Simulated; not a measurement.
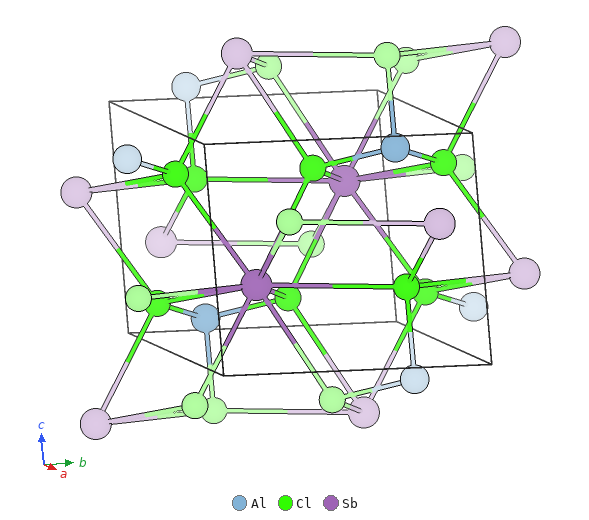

This ball-and-stick model is shown slightly off an axis. One simulation cell is framed, with atoms on its boundary repeated. Neighbours across the faces are drawn wherever a bond reaches them, in fainter colours.

```xyz
10
Lattice="7.7124 0.0000 0.0000 0.0000 6.7015 0.0000 -1.5755 0.0000 5.3737" Properties=species:S:1:pos:R:3 pbc="T T T"
Al    0.8131    1.6754    0.3966
Al    5.3239    5.0262    4.9771
Cl   -0.0965    1.6754    3.6332
Cl    6.2334    5.0262    1.7405
Cl    2.1976    0.0415    1.0092
Cl    3.9394    3.3923    4.3645
Cl    3.9394    6.6600    4.3645
Cl    2.1976    3.3092    1.0092
Sb    4.9295    1.6754    1.7502
Sb    1.2074    5.0262    3.6235
```

Results below were computed with an electronic-structure code, DFT, PAW plane waves, r2SCAN; the settings were a basis cut at 500 eV, a 5×5×6 mesh of k-points, Fermi-Dirac smearing of 0.1 eV, no spin polarisation.

What charge does Bader's analysis assign to each element?

Al +1.67 e; Sb +0.72 e; Cl -0.80 e.

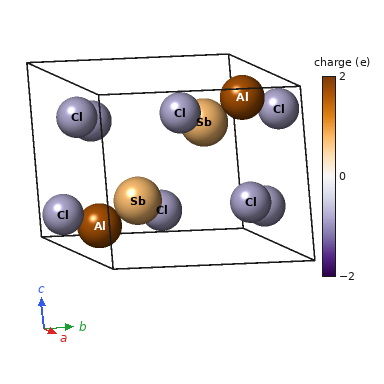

The atoms coloured by those charges.

Where the cell comes from: a generated cell, made by putting these elements into a known structure type (the compound may or may not exist in this form). No relaxation was applied. It was run through an electronic-structure code as a DFT input.

At this level of theory the cell isn't at rest (force components up to 1.5 eV/Å), so its distances can differ from those at equilibrium, the more so the softer the solid.

Time and hardware: the run behind this (10 atoms in its input) needed 2.4 min of wall time on one thread (processor not recorded). The program was a development build.
